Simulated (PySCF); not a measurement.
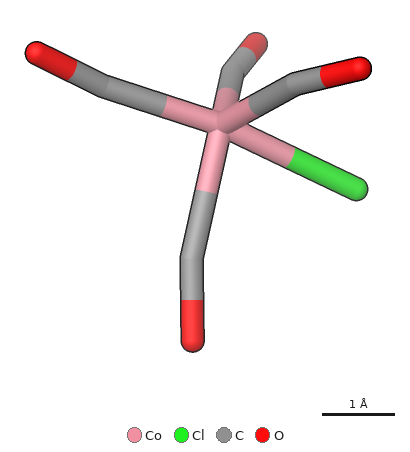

CoC4O4Cl, before the relaxation. Style: stick. Shown at a tilt.

The start comes from GFN2-xTB. Its atoms were then displaced at random by about 0.03 Å.

All numbers below come from PBE0-D3(BJ)/def2-SVP geometry optimisation, gas phase (PySCF 2.14.0, density-fitted response routines).

```xyz
10

Co    0.0565   -0.0742   -0.0869
Cl   -0.0088    0.0216    2.1036
C    -0.0856   -0.0135   -1.8756
O     0.0576   -0.0064   -2.9972
C     1.7982   -0.0287    0.1915
O     2.8269    0.0005    0.6869
C    -0.8745    1.5617    0.2194
O    -1.3654    2.4909    0.6579
C    -0.8897   -1.5564    0.3202
O    -1.3906   -2.4722    0.7845
```

### Predict the outcome.

After 6 geometry steps the energy has fallen by 46.7 kJ/mol. The atom that moves furthest after the best rigid fit is O10 (0.32 Å). Largest moves by element: O 0.32 Å, Cl 0.25 Å, C 0.22 Å, Co 0.19 Å. Near-neighbour distances that change, for instance: Co1–C7 1.907 → 1.820 Å, Co1–Cl2 2.194 → 2.261 Å, Co1–C5 1.764 → 1.821 Å, Co1–C3 1.795 → 1.763 Å. Among the angles between lasting bonds that change: Co1–C5–O6 163.4° → 175.9°, Co1–C3–O4 168.1° → 180.0°, Co1–C7–O8 166.5° → 176.0°. Cost: 81 s on 1 thread of Intel(R) Xeon(R) 6975P-C (shared host).

Step by step:

```
step  E − E(0), kJ/mol
   0              0.00
   1            -26.22
   2            -42.73
   3            -46.24
   4            -46.60
   5            -46.69
   6            -46.68
```

Final geometry:

```xyz
10

Co    0.0185   -0.0062    0.0887
Cl    0.0389    0.0307    2.3491
C     0.0045   -0.0365   -1.6745
O    -0.0038   -0.0565   -2.8106
C     1.8335   -0.0126    0.2366
O     2.9556   -0.0145    0.4085
C    -0.8877    1.5658    0.2352
O    -1.4542    2.5346    0.4059
C    -0.9024   -1.5617    0.2846
O    -1.4785   -2.5200    0.4809
```

The end point in the same view:

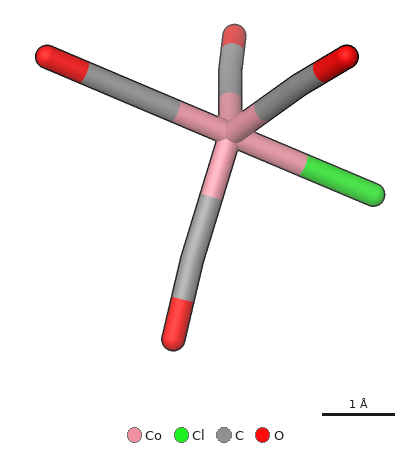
